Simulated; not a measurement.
# At³⁺: atomic calculation

System: the At³⁺ ion in the configuration [Xe] 4f14 5d10 6s2 6p2 (6p1/2: 2).
Method: Dirac Kohn-Sham, revPBE, spin-unpolarised, spherical densities, finite nucleus (the in-house radial solver).

### Summary

```tsv
quantity	value
outcome	converged
total energy	−22918.0649 hartree
kinetic energy	27020.1175 hartree
electron–nucleus energy	−58192.3232 hartree
Hartree energy	8669.2849 hartree
exchange–correlation energy	−415.144091 hartree
radius at density 0.001 e/bohr³	3.66 bohr
SCF iterations	15
hardware	1 CPU thread, shared host
```

### The input
```
Z 85
configuration [Hg] 6p2
relativity Dirac
functional pbe_r,pbe
spin unpolarised
j_filling energy
nucleus finite rms 5.5391 fm
c 137.035999084
```

Energies in input and log are in hartree, lengths in bohr (the nuclear radius in fm).

### Log
```
1s1/2   1   2.0000       -3517.01118889
2s1/2   1   2.0000        -637.92832343
2p1/2   1   2.0000        -613.81480154
2p3/2   1   4.0000        -518.28200019
3s1/2   1   2.0000        -156.43735323
3p1/2   1   2.0000        -145.44468505
3p3/2   1   4.0000        -123.90869034
3d3/2   1   4.0000        -105.90606971
3d5/2   1   6.0000        -101.37676979
4s1/2   1   2.0000         -37.66023966
4p1/2   1   2.0000         -32.82286702
4p3/2   1   4.0000         -27.44524913
4d3/2   1   4.0000         -19.57866058
4d5/2   1   6.0000         -18.57557349
4f5/2   1   6.0000          -8.32589131
4f7/2   1   8.0000          -8.08718725
5s1/2   1   2.0000          -7.89008439
5p1/2   1   2.0000          -6.16061527
5p3/2   1   4.0000          -5.06566669
5d3/2   1   4.0000          -2.59866765
5d5/2   1   6.0000          -2.45359130
6s1/2   1   2.0000          -1.70271321
6p1/2   1   2.0000          -1.27315449
6p3/2   1   0.0000          -1.12062185
Etot -22918.064923800568
Ekin 27020.117473879516
Encl -58192.323181014
Eh 8669.284874712463
Exc -415.14409137854926
err 4.045424268906914e-09
it 15
```

### Slater integrals of the outer shells (hartree)

| integral | value |
| --- | --- |
| F0(6p1/2,6p1/2) | 0.4256 |
| F2(6p1/2,6p1/2) | 0.2337 |
| F0(6p1/2,6s1/2) | 0.4515 |
| G1(6p1/2,6s1/2) | 0.3071 |
| F0(6p1/2,5d5/2) | 0.5118 |
| F2(6p1/2,5d5/2) | 0.1866 |
| G1(6p1/2,5d5/2) | 0.0837 |
| G3(6p1/2,5d5/2) | 0.0692 |

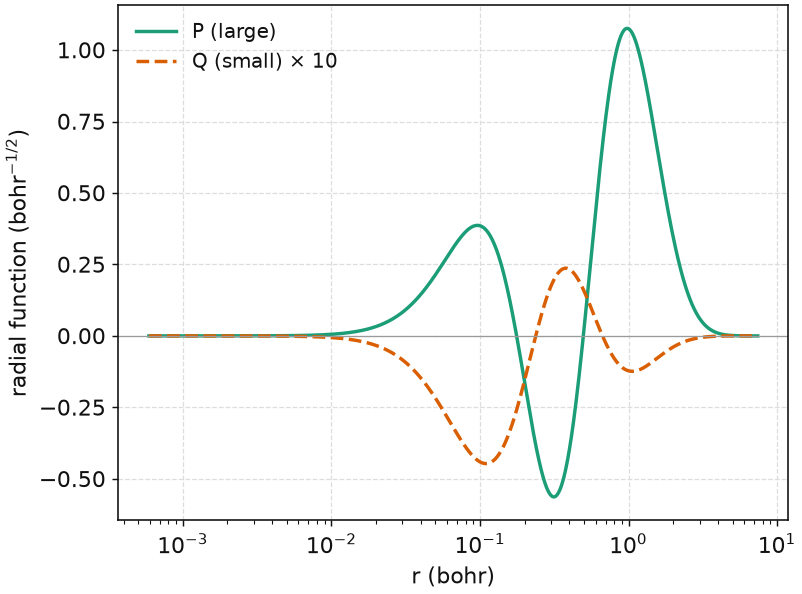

**Figure 1.** The large and small radial components of one occupied spinor. It is 5d5/2. The spinor has κ = −3: the large component has l = 2 and 2 radial nodes (r = 0.176 and 0.496 bohr), the small one has l = 3. The small component carries 0.042 % of the norm; ⟨r⟩ = 1.13 bohr and the eigenvalue is −66.8 eV. The nodes of P give n − l − 1 and its extent picks the shell; Q has as many nodes as P for κ < 0 and one more for κ > 0.

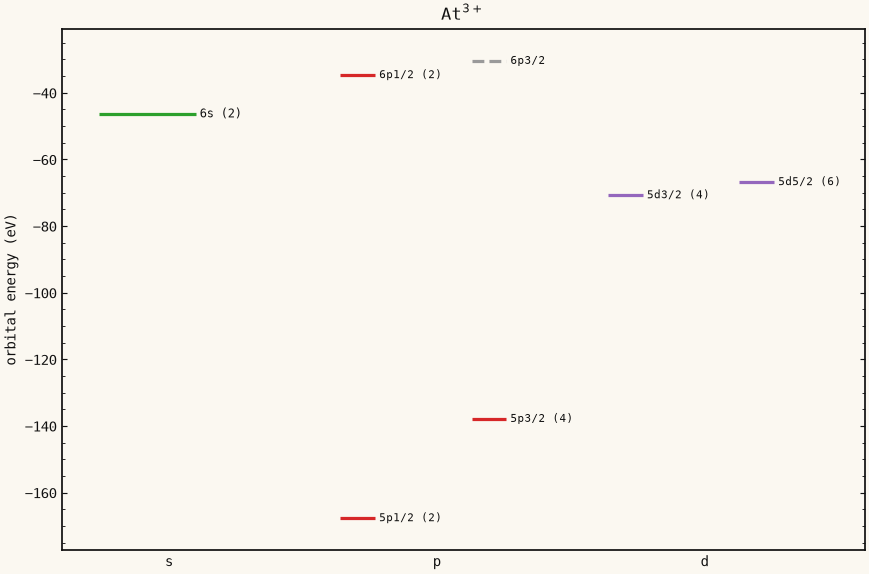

**Figure 2.** The outer levels are drawn (occupations in brackets, the lower j at the left of each column, empty levels dashed). The highest occupied level is 6p1/2 at −34.6 eV. The highest 4 occupied levels, from the top down, are 6p1/2 (−34.6 eV), 6s (−46.3 eV), 5d5/2 (−66.8 eV), 5d3/2 (−70.7 eV). The lowest empty level drawn is 6p3/2 at −30.5 eV. Spin-orbit splittings: 6p 4.15 eV, 5d 3.95 eV, 5p 29.8 eV. The semi-empirical ionisation energy (NIST) is 39.6 eV; minus the highest level, 34.6 eV, lies 13 % below it, as is usual for a semilocal functional, whose potential decays too fast.

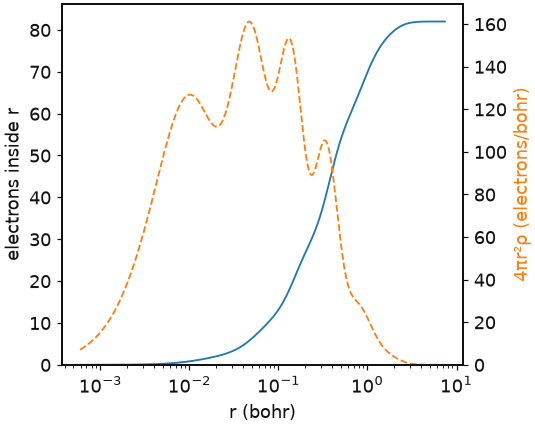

**Figure 3.** The number of electrons inside radius r (solid) and the radial density 4πr²ρ (dashed). The count levels off at 82 electrons. Half of them lie within 0.347 bohr, 90 % within 1.21 bohr and 99 % within 2.52 bohr. The radial density has minima at 0.0202, 0.0838 and 0.237 bohr, where the count stands at 2.0, 11.0 and 30.2; these part the shells that the density resolves.

Time and hardware: the run behind this took 0.23 s on one thread (processor not recorded).
